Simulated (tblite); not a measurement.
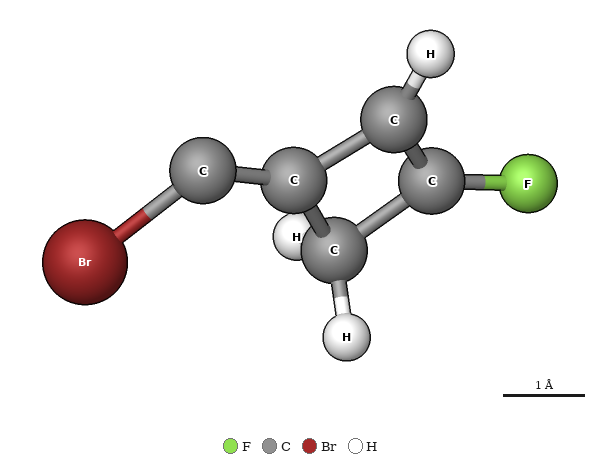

**Figure 1.** The starting structure (ball-and-stick view, seen at a tilt). Bond lengths as drawn: Br–C 1.87 Å, C–C 1.33 to 1.49 Å, C–F 1.36 Å and C–H 1.07 to 1.11 Å.

**C5H3BrF: geometry relaxation (part 1 of 2)**

The run: geometry relaxation of C5H3BrF, multiplicity 2. Method and program: GFN2-xTB geometry optimisation, gas phase (tblite 0.8.0).

It belongs to a series of runs on one base structure; here: H removed from sp2 C.

The program's output
```
step      E/eV     max force
  0    -567.99025    4.812
  1    -568.17204    3.541
  2    -568.28065    0.756
  3    -568.30981    0.639
  4    -568.33875    0.571
  5    -568.35339    0.389
  6    -568.36055    0.319
  7    -568.36376    0.174
  8    -568.36612    0.144
  9    -568.36759    0.138
 10    -568.36924    0.120
 11    -568.37097    0.145
 12    -568.37326    0.158
 13    -568.37582    0.181
 14    -568.37839    0.194
 15    -568.38078    0.133
 16    -568.38312    0.161
 17    -568.38528    0.124
 18    -568.38696    0.141
 19    -568.38801    0.111
 20    -568.38862    0.070
 21    -568.38899    0.049
 22    -568.38917    0.032
 23    -568.38927    0.025
 24    -568.38936    0.031
 25    -568.38948    0.035
 26    -568.38958    0.032
 27    -568.38963    0.017
 28    -568.38965    0.008
```

Trajectory as extended XYZ (Å, eV, eV/Å), 29 frames, from step=0 to step=28
```
10
Properties=species:S:1:pos:R:3:forces:R:3 step=0 energy=-567.99025
F    -2.5786    0.5447   -0.1765    0.8400  -0.1860   0.0340
C    -1.2897    0.1170   -0.1015   -1.9670   0.3500   0.1310
C    -0.7395   -1.0977   -0.0918   -0.7980   0.2960  -0.1170
C     0.5553   -0.4532    0.0199    3.1830  -3.6010   0.2330
C     1.7798   -1.0079    0.1098   -1.2470   2.3190  -0.0590
Br    3.2902    0.0888    0.2565   -0.0180  -0.6140  -0.0190
C    -0.0318    0.9013    0.0298   -0.8350   1.8420  -0.1640
H    -1.1855   -2.0681   -0.1611    0.3930  -0.1550   0.0060
H     0.1472    1.5029   -0.8837    0.2960  -0.0410   0.6890
H     0.0614    1.4768    0.9761    0.1520  -0.2110  -0.7340
10
Properties=species:S:1:pos:R:3:forces:R:3 step=1 energy=-568.17204
F    -2.5666    0.5421   -0.1760   -0.3260   0.1720  -0.0250
C    -1.3178    0.1220   -0.0996    0.5940  -0.3330   0.2240
C    -0.7509   -1.0935   -0.0935   -0.2890   0.8000  -0.0380
C     0.6008   -0.5046    0.0232   -3.5160   0.3670  -0.2090
C     1.7620   -0.9748    0.1089    3.2330  -0.0340   0.2480
Br    3.2899    0.0800    0.2562    0.2090  -0.4490   0.0080
C    -0.0438    0.9277    0.0274   -0.7020  -0.5850  -0.1400
H    -1.1799   -2.0703   -0.1610    0.2890  -0.1870   0.0020
H     0.1514    1.5023   -0.8738    0.3380   0.2080   0.2190
H     0.0636    1.4738    0.9656    0.1700   0.0410  -0.2890
10
Properties=species:S:1:pos:R:3:forces:R:3 step=2 energy=-568.28065
F    -2.5672    0.5432   -0.1762   -0.3420   0.1630  -0.0210
C    -1.3181    0.1197   -0.0969   -0.0220   0.3730   0.1520
C    -0.7563   -1.0845   -0.0942   -0.3770  -0.4120  -0.0630
C     0.5756   -0.5125    0.0219    0.0130  -0.2600   0.0410
C     1.7906   -0.9677    0.1112   -0.0210   0.6840   0.0010
Br    3.2919    0.0735    0.2562    0.4250  -0.1950   0.0300
C    -0.0535    0.9277    0.0255   -0.3960  -0.6390  -0.0830
H    -1.1757   -2.0727   -0.1610    0.3050   0.0190   0.0120
H     0.1558    1.5043   -0.8694    0.2830   0.2070   0.1480
H     0.0658    1.4735    0.9603    0.1300   0.0600  -0.2190
10
Properties=species:S:1:pos:R:3:forces:R:3 step=3 energy=-568.30981
F    -2.5722    0.5459   -0.1765   -0.2380   0.1580  -0.0060
C    -1.3195    0.1251   -0.0939   -0.2650  -0.1300   0.0660
C    -0.7639   -1.0884   -0.0955   -0.2310   0.0740  -0.0160
C     0.5710   -0.5201    0.0223    0.1900  -0.1670   0.0380
C     1.7968   -0.9543    0.1118   -0.3780   0.5140  -0.0300
Br    3.2990    0.0686    0.2567    0.4860  -0.0860   0.0380
C    -0.0624    0.9187    0.0237   -0.0020  -0.2130  -0.0470
H    -1.1698   -2.0730   -0.1608    0.1430  -0.2120  -0.0060
H     0.1614    1.5080   -0.8657    0.2060   0.0790   0.2110
H     0.0684    1.4743    0.9553    0.0890  -0.0170  -0.2480
10
Properties=species:S:1:pos:R:3:forces:R:3 step=4 energy=-568.33875
F    -2.5824    0.5525   -0.1770   -0.0740   0.0960   0.0180
C    -1.3277    0.1249   -0.0889   -0.5690   0.0100  -0.0500
C    -0.7775   -1.0865   -0.0970    0.0370  -0.3110   0.0220
C     0.5646   -0.5331    0.0232    0.1440   0.2290   0.0080
C     1.8006   -0.9282    0.1122   -0.4100   0.1410  -0.0380
Br    3.3178    0.0605    0.2581    0.4270  -0.0020   0.0350
C    -0.0724    0.9065    0.0204    0.2840   0.1990  -0.0080
H    -1.1602   -2.0797   -0.1608    0.0330  -0.2020  -0.0070
H     0.1725    1.5134   -0.8558    0.0930  -0.0740   0.1800
H     0.0735    1.4743    0.9432    0.0350  -0.0840  -0.1620
10
Properties=species:S:1:pos:R:3:forces:R:3 step=5 energy=-568.35339
F    -2.5902    0.5582   -0.1769   -0.1650   0.1100   0.0180
C    -1.3417    0.1262   -0.0867   -0.0180  -0.3790  -0.0860
C    -0.7849   -1.0921   -0.0977    0.0310   0.2610   0.0580
C     0.5593   -0.5353    0.0236    0.0450   0.3350  -0.0190
C     1.7995   -0.9108    0.1120   -0.2330  -0.0080  -0.0240
Br    3.3365    0.0552    0.2595    0.2350  -0.0400   0.0180
C    -0.0742    0.9014    0.0182    0.0840   0.1740  -0.0020
H    -1.1535   -2.0868   -0.1608   -0.0520  -0.2980  -0.0100
H     0.1809    1.5157   -0.8470    0.0510  -0.0940   0.0510
H     0.0772    1.4730    0.9333    0.0220  -0.0600  -0.0040
10
Properties=species:S:1:pos:R:3:forces:R:3 step=6 energy=-568.36055
F    -2.5975    0.5629   -0.1767    0.0110   0.0100   0.0300
C    -1.3472    0.1219   -0.0869   -0.0850  -0.0460  -0.0960
C    -0.7884   -1.0920   -0.0971    0.0930  -0.0230   0.0450
C     0.5574   -0.5303    0.0235   -0.1100   0.2970  -0.0340
C     1.7953   -0.9023    0.1116    0.0950  -0.0470   0.0020
Br    3.3493    0.0518    0.2604    0.0480  -0.1170   0.0010
C    -0.0749    0.9000    0.0170   -0.0810   0.1470   0.0070
H    -1.1507   -2.0945   -0.1610   -0.0040  -0.1180   0.0050
H     0.1861    1.5155   -0.8423    0.0290  -0.0710  -0.0400
H     0.0795    1.4717    0.9288    0.0030  -0.0340   0.0800
10
Properties=species:S:1:pos:R:3:forces:R:3 step=7 energy=-568.36376
F    -2.5996    0.5646   -0.1760    0.0090  -0.0160   0.0250
C    -1.3507    0.1200   -0.0888    0.0240  -0.0010  -0.0680
C    -0.7877   -1.0931   -0.0961    0.0450  -0.0160   0.0250
C     0.5565   -0.5232    0.0230   -0.0480   0.1480  -0.0220
C     1.7940   -0.9003    0.1113    0.0880   0.0060   0.0030
Br    3.3544    0.0488    0.2608   -0.0080  -0.1420  -0.0050
C    -0.0764    0.9021    0.0168   -0.1610   0.0660   0.0050
H    -1.1499   -2.0990   -0.1609    0.0450  -0.0110   0.0150
H     0.1882    1.5142   -0.8416    0.0190  -0.0260  -0.0760
H     0.0802    1.4707    0.9290   -0.0140  -0.0080   0.0990
10
Properties=species:S:1:pos:R:3:forces:R:3 step=8 energy=-568.36612
F    -2.6012    0.5655   -0.1751    0.0110  -0.0450   0.0160
C    -1.3528    0.1181   -0.0916    0.0420   0.0400  -0.0310
C    -0.7864   -1.0939   -0.0948    0.0200  -0.0030   0.0010
C     0.5562   -0.5152    0.0222    0.0190  -0.0140  -0.0030
C     1.7934   -0.8985    0.1111    0.0130   0.0590  -0.0030
Br    3.3582    0.0436    0.2609   -0.0140  -0.1430  -0.0070
C    -0.0805    0.9053    0.0168   -0.1250   0.0200  -0.0020
H    -1.1484   -2.1026   -0.1605    0.0860   0.0710   0.0230
H     0.1900    1.5126   -0.8428   -0.0050   0.0080  -0.0680
H     0.0804    1.4697    0.9312   -0.0460   0.0070   0.0730
10
Properties=species:S:1:pos:R:3:forces:R:3 step=9 energy=-568.36759
F    -2.6021    0.5654   -0.1741   -0.0030  -0.0570   0.0080
C    -1.3540    0.1173   -0.0940    0.0350   0.0460  -0.0040
C    -0.7852   -1.0941   -0.0939    0.0080   0.0160  -0.0150
C     0.5560   -0.5106    0.0217    0.0420  -0.0710   0.0100
C     1.7931   -0.8959    0.1109   -0.0460   0.0610  -0.0080
Br    3.3609    0.0377    0.2609    0.0090  -0.1240  -0.0050
C    -0.0849    0.9080    0.0167   -0.0380   0.0010  -0.0060
H    -1.1458   -2.1039   -0.1599    0.0970   0.0950   0.0250
H     0.1912    1.5117   -0.8443   -0.0310   0.0230  -0.0410
H     0.0797    1.4691    0.9335   -0.0720   0.0100   0.0340
10
Properties=species:S:1:pos:R:3:forces:R:3 step=10 energy=-568.36924
F    -2.6034    0.5642   -0.1729   -0.0220  -0.0640  -0.0010
C    -1.3550    0.1168   -0.0967    0.0120   0.0410   0.0230
C    -0.7837   -1.0935   -0.0933    0.0010   0.0460  -0.0270
C     0.5558   -0.5064    0.0213    0.0350  -0.0700   0.0200
C     1.7924   -0.8917    0.1105   -0.0730   0.0230  -0.0110
Br    3.3648    0.0282    0.2609    0.0450  -0.0920  -0.0010
C    -0.0904    0.9114    0.0164    0.0730  -0.0110  -0.0080
H    -1.1408   -2.1040   -0.1586    0.0870   0.0790   0.0240
H     0.1920    1.5111   -0.8465   -0.0600   0.0350   0.0000
H     0.0773    1.4686    0.9365   -0.0980   0.0120  -0.0170
10
Properties=species:S:1:pos:R:3:forces:R:3 step=11 energy=-568.37097
F    -2.6052    0.5617   -0.1716   -0.0380  -0.0600  -0.0100
C    -1.3559    0.1172   -0.0991   -0.0110   0.0290   0.0410
C    -0.7822   -1.0918   -0.0931   -0.0040   0.0680  -0.0310
C     0.5554   -0.5028    0.0211    0.0140  -0.0240   0.0230
C     1.7911   -0.8871    0.1099   -0.0520  -0.0370  -0.0100
Br    3.3698    0.0163    0.2608    0.0740  -0.0610   0.0020
C    -0.0948    0.9147    0.0159    0.1440  -0.0150  -0.0080
H    -1.1339   -2.1028   -0.1568    0.0590   0.0350   0.0180
H     0.1917    1.5112   -0.8488   -0.0780   0.0470   0.0360
H     0.0729    1.4682    0.9392   -0.1090   0.0200  -0.0590
10
Properties=species:S:1:pos:R:3:forces:R:3 step=12 energy=-568.37326
F    -2.6084    0.5570   -0.1701   -0.0500  -0.0450  -0.0200
C    -1.3571    0.1186   -0.1016   -0.0300   0.0110   0.0520
C    -0.7801   -1.0884   -0.0935   -0.0050   0.0700  -0.0270
C     0.5549   -0.4981    0.0214   -0.0050   0.0440   0.0180
C     1.7890   -0.8818    0.1090    0.0120  -0.1110  -0.0060
Br    3.3779   -0.0016    0.2607    0.0890  -0.0330   0.0040
C    -0.0986    0.9187    0.0151    0.1570  -0.0120  -0.0060
H    -1.1232   -2.1004   -0.1540    0.0140  -0.0280   0.0080
H     0.1897    1.5123   -0.8514   -0.0830   0.0650   0.0680
H     0.0647    1.4682    0.9419   -0.1000   0.0390  -0.0920
10
Properties=species:S:1:pos:R:3:forces:R:3 step=13 energy=-568.37582
F    -2.6130    0.5504   -0.1687   -0.0470  -0.0210  -0.0260
C    -1.3586    0.1210   -0.1036   -0.0370  -0.0110   0.0510
C    -0.7776   -1.0835   -0.0945    0.0020   0.0400  -0.0130
C     0.5548   -0.4918    0.0220   -0.0030   0.0910   0.0060
C     1.7869   -0.8779    0.1078    0.0850  -0.1600   0.0010
Br    3.3886   -0.0234    0.2607    0.0770  -0.0190   0.0040
C    -0.1007    0.9230    0.0140    0.0930  -0.0010  -0.0020
H    -1.1102   -2.0975   -0.1505   -0.0330  -0.0760  -0.0030
H     0.1856    1.5152   -0.8535   -0.0700   0.0880   0.0810
H     0.0530    1.4693    0.9438   -0.0670   0.0690  -0.0990
10
Properties=species:S:1:pos:R:3:forces:R:3 step=14 energy=-568.37839
F    -2.6183    0.5428   -0.1678   -0.0260   0.0040  -0.0290
C    -1.3602    0.1237   -0.1046   -0.0270  -0.0390   0.0360
C    -0.7749   -1.0782   -0.0958    0.0210  -0.0140   0.0090
C     0.5559   -0.4844    0.0229    0.0210   0.0850  -0.0090
C     1.7858   -0.8771    0.1066    0.1170  -0.1550   0.0060
Br    3.4005   -0.0464    0.2606    0.0450  -0.0210   0.0020
C    -0.1016    0.9272    0.0129   -0.0190   0.0130   0.0020
H    -1.0974   -2.0952   -0.1469   -0.0660  -0.0850  -0.0120
H     0.1798    1.5201   -0.8546   -0.0450   0.1080   0.0740
H     0.0394    1.4721    0.9441   -0.0210   0.1030  -0.0790
10
Properties=species:S:1:pos:R:3:forces:R:3 step=15 energy=-568.38078
F    -2.6234    0.5358   -0.1676    0.0090   0.0190  -0.0270
C    -1.3618    0.1256   -0.1047   -0.0050  -0.0650   0.0140
C    -0.7719   -1.0737   -0.0969    0.0420  -0.0640   0.0300
C     0.5584   -0.4769    0.0236    0.0480   0.0320  -0.0210
C     1.7861   -0.8796    0.1055    0.0880  -0.0940   0.0070
Br    3.4116   -0.0674    0.2606    0.0100  -0.0330   0.0000
C    -0.1024    0.9311    0.0121   -0.1170   0.0240   0.0050
H    -1.0872   -2.0940   -0.1439   -0.0750  -0.0570  -0.0180
H     0.1731    1.5270   -0.8542   -0.0220   0.1150   0.0540
H     0.0264    1.4769    0.9430    0.0230   0.1240  -0.0430
10
Properties=species:S:1:pos:R:3:forces:R:3 step=16 energy=-568.38312
F    -2.6277    0.5296   -0.1682    0.0480   0.0190  -0.0230
C    -1.3632    0.1260   -0.1041    0.0220  -0.0790  -0.0090
C    -0.7682   -1.0709   -0.0974    0.0520  -0.0940   0.0450
C     0.5621   -0.4701    0.0239    0.0550  -0.0340  -0.0270
C     1.7876   -0.8845    0.1047    0.0200   0.0000   0.0060
Br    3.4215   -0.0864    0.2605   -0.0180  -0.0480  -0.0030
C    -0.1044    0.9350    0.0114   -0.1590   0.0240   0.0070
H    -1.0799   -2.0939   -0.1416   -0.0640  -0.0130  -0.0200
H     0.1661    1.5358   -0.8525   -0.0100   0.1010   0.0310
H     0.0150    1.4840    0.9407    0.0530   0.1230  -0.0060
10
Properties=species:S:1:pos:R:3:forces:R:3 step=17 energy=-568.38528
F    -2.6305    0.5247   -0.1693    0.0770   0.0030  -0.0180
C    -1.3643    0.1244   -0.1036    0.0470  -0.0710  -0.0230
C    -0.7641   -1.0702   -0.0969    0.0410  -0.0910   0.0460
C     0.5662   -0.4647    0.0236    0.0330  -0.0710  -0.0230
C     1.7895   -0.8891    0.1041   -0.0460   0.0880   0.0030
Br    3.4302   -0.1034    0.2605   -0.0320  -0.0570  -0.0050
C    -0.1086    0.9389    0.0110   -0.1230   0.0140   0.0090
H    -1.0752   -2.0946   -0.1401   -0.0410   0.0230  -0.0180
H     0.1597    1.5457   -0.8497   -0.0150   0.0680   0.0110
H     0.0061    1.4928    0.9379    0.0590   0.0950   0.0170
```

The GFN2-xTB geometry optimisation behind this (10 atoms in its input) needed 0.15 s (wall time) on one thread of Arm Neoverse V1, with a peak memory of 0.18 GiB. The host was shared with other jobs.
